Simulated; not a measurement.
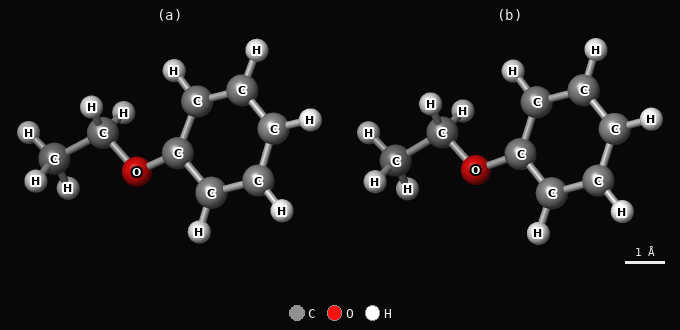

The structure of C8H10O (coarse preliminary run) before (left) and after (right) a relaxation, at one scale.

The picture is a ball-and-stick view, seen at a tilt.

The start comes from a force field.

Theory: RKS PBE-D4/def2-SVP.

Input file:
```yaml
crystal:
  periodic: [false, false, false]
  atoms:
    - {symbol: C, position_ang: [2.566000, -0.907200, -2.035900]}
    - {symbol: C, position_ang: [1.621900, -0.845900, -0.820100]}
    - {symbol: O, position_ang: [0.553200, 0.108200, -1.059400]}
    - {symbol: C, position_ang: [-0.257900, 0.284800, -0.049000]}
    - {symbol: C, position_ang: [-1.325700, 1.208500, -0.337100]}
    - {symbol: C, position_ang: [-2.329200, 1.501800, 0.613500]}
    - {symbol: C, position_ang: [-2.313000, 0.815100, 1.837800]}
    - {symbol: C, position_ang: [-1.311700, -0.110600, 2.108100]}
    - {symbol: C, position_ang: [-0.343400, -0.380700, 1.219900]}
    - {symbol: H, position_ang: [2.943600, 0.131800, -2.208500]}
    - {symbol: H, position_ang: [1.930900, -1.132600, -2.917500]}
    - {symbol: H, position_ang: [3.354200, -1.570200, -1.908100]}
    - {symbol: H, position_ang: [2.174800, -0.525700, 0.036300]}
    - {symbol: H, position_ang: [1.176300, -1.831200, -0.652100]}
    - {symbol: H, position_ang: [-1.323300, 1.727500, -1.266300]}
    - {symbol: H, position_ang: [-3.090800, 2.254700, 0.407600]}
    - {symbol: H, position_ang: [-3.106200, 1.048900, 2.563200]}
    - {symbol: H, position_ang: [-1.368700, -0.635800, 3.081200]}
    - {symbol: H, position_ang: [0.407300, -1.145700, 1.442900]}
basis:
  gaussian: {orbitals: def2-SVP}
hamiltonian: {xc: pbe, dispersion: d4}
relax: {f_tol: 0.03, max_steps: 200}
```

Command:
```bash
dft run in.yaml --threads 2 --pin off --events-out ev --progress --plain --max-ram 22528MiB --backend cuda --devices 0, --max-vram 18GiB
```

> What changed between the two?

The largest move after the best rigid fit is that of H13, 0.085 Å. By element the largest moves are H 0.085 Å, C 0.075 Å, O 0.049 Å. Some distances before and after: C1–H12 1.038 → 1.108 Å, C8–C9 1.341 → 1.406 Å, O3–C4 1.308 → 1.362 Å, C2–H13 1.068 → 1.116 Å. Among the angles between lasting bonds that change: O3–C4–C9 131.1° → 124.5°, H11–C1–H12 113.7° → 108.4°, C2–O3–C4 114.7° → 118.9°. After 5 geometry steps the energy has fallen by 51.6 kJ/mol. The largest force component goes from 3.8 to 0.0051 eV/Å. The run took about 9 s of wall time on a shared GPU.

Hardware used: one NVIDIA H100 GPU, with 2 threads of AMD EPYC 7R13. The host and GPU were shared with other jobs. The program was a development build.
